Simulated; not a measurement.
## AgBi2 (built on the sites of a database entry of In2Au): heat capacity C_V against temperature, fitted and tested on a withheld row

System: AgBi2 (built on the sites of a database entry of In2Au), 2 Bi and 1 Ag in the cell, space group Fm-3m. Cell as run: a = 4.925, b = 4.925, c = 4.925 Å, angles 60.0, 60.0, 60.0°, 3 atoms. From the study “Lattice dynamics of AgBi2 (built on the sites of a database entry of In2Au)”.

Method: DFT PBEsol, scalar-relativistic, plane waves, PAW. Settings shared by all rows: cutoff 420 eV, 10×10×10 k-mesh, 2×2×2 q-mesh, Methfessel-Paxton occupations, smearing width 0.15 eV. The program's warnings: eigensolver not converged. The phonon runs are without spin polarisation, although the cell has an odd electron count. Spin-orbit coupling is left out, which can matter for the heavy elements here. A phonon run warned that its eigensolver left some bands unconverged in a pass. The starting cell was built on a prototype and not taken from a measurement, so the phase need not exist. These are harmonic frequencies at zero temperature: anharmonic shifts, linewidths and thermal expansion are left out.

Harmonic thermodynamic functions per atom, from the density of states. Interpolated from a 2×2×2 q mesh.

The table, with one value held back:

```csv
temperature (K),heat capacity C_V (J/mol-atom/K)
0,0.00
50,17.33
100,22.56
200,24.31
300,?
400,24.78
500,24.84
600,24.87
700,24.89
800,24.90
900,24.91
1000,24.92
```

Q: Choose a law, fit it, and give the withheld heat capacity C_V (temperature = 300 K).

**Law.** At high temperature the harmonic heat capacity approaches 3R as C_V = 3R (1 − Θ²/20T² + b/T⁴), a parabola in 1/T², with Θ the second-moment Debye temperature. Only rows above 0.85 × 3R are used. In symbols, C_V = c0 + c1 w + c2 w², w = 10⁴/T², with heat capacity C_V in J/mol-atom/K.

**Fit.** Least squares on 9 rows gives c0 = 24.9423, c1 = -2.5807 and c2 = 0.19845.

```csv
temperature (K),w,computed,fit,computed − fit
100,1,22.56,22.560,0.000
200,0.25,24.31,24.310,0.000
400,0.0625,24.78,24.782,-0.002
500,0.04,24.84,24.839,0.001
600,0.027778,24.87,24.871,-0.001
700,0.020408,24.89,24.890,0.000
800,0.015625,24.90,24.902,-0.002
900,0.012346,24.91,24.910,0.000
1000,0.01,24.92,24.917,0.003
```

The intercept, 24.94, stands against 3R = 24.94 J/(mol K). From the linear term, Θ = √(−20 × 10⁴ c1 / c0) = 144 K.

**Prediction.** At temperature = 300 K, w = 0.11111, so the law predicts 24.658 J/mol-atom/K. The computed value is 24.66 J/mol-atom/K, within one unit of its last digit of the prediction. The row lies between fitted rows, so this is an interpolation. The miss is of the size of the rounding of the printed values.

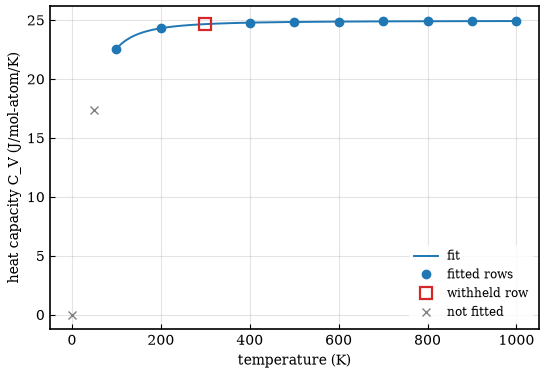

The rows, the fitted law and the withheld row.

Measured cost: 54 s on 8 threads of Arm Neoverse V2, shared host (DFPT phonons, PBEsol, AgBi2, 3 atoms, k-mesh 10×10×10, cutoff 420 eV, q-mesh 2×2×2).

[Logs are printed without paths, hosts, clocks, repeated set-up lines and the standing remarks that a program may print on its own settings, such as how far it seeks lower states.]

[Hosts, paths, dates, database ids (printed as entryN), source tags and the programs' standing remarks are cut or masked in the printed files.]
